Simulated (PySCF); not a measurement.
Input file:

```
{"job": {"kind": "nmr", "xc": "PBE0", "basis": "pcSseg-1"}, "charge": 0, "multiplicity": 1}
O     -1.903055     2.161505     1.236436
C     -1.616253     1.092998     0.758790
C     -0.310261     0.704787     0.288211
C     -0.075634    -0.528003    -0.233847
S      1.467749    -1.098537    -0.827800
Si     2.893238     0.483613    -0.410886
C     -1.164050    -1.454252    -0.318228
C     -2.370190    -1.059918     0.127905
O     -2.617581     0.140938     0.644743
H      0.454237     1.459367     0.380015
H      2.863712     0.717917     1.025831
H      4.120588    -0.139311    -0.874697
H      2.507204     1.648266    -1.195970
H     -1.003141    -2.434754    -0.728798
H     -3.250976    -1.686627     0.106383
```

Command:

```sh
OMP_NUM_THREADS=1 python probes_run.py task.json out
```

Geometry: GFN2-xTB.

Level of theory: PBE0/pcSseg-1, SCF density, gas phase, non-relativistic in PySCF.

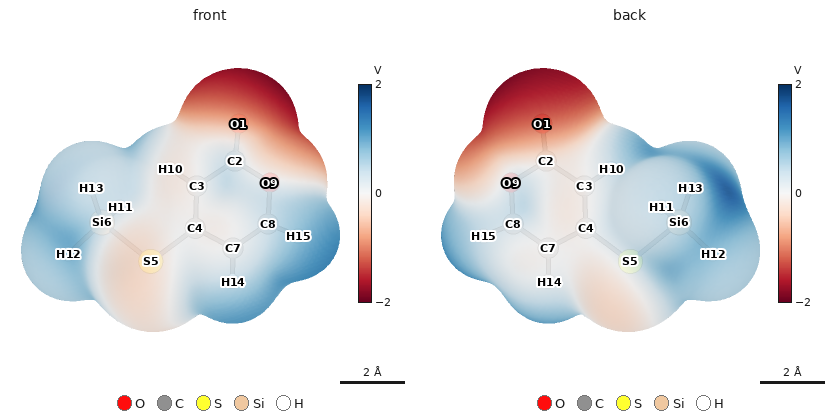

C5H6O2SSi (SMILES O=c1cc(S[SiH3])cco1). The molecular electrostatic potential painted on the density surface at 0.001 e/bohr³, seen from the front and from behind; red is negative and blue positive.

> Describe the electrostatic potential map.

The most negative region (about −1.8 V, or −42 kcal/mol for a unit charge) lies over O1, the most positive (about +1.6 V, or +37 kcal/mol for a unit charge) over Si6. O1 is a likely acceptor of a hydrogen bond.

Cost: the PBE0/pcSseg-1 NMR shielding run behind this (15 atoms in its input) took 2 min of wall time on one thread (processor not recorded).
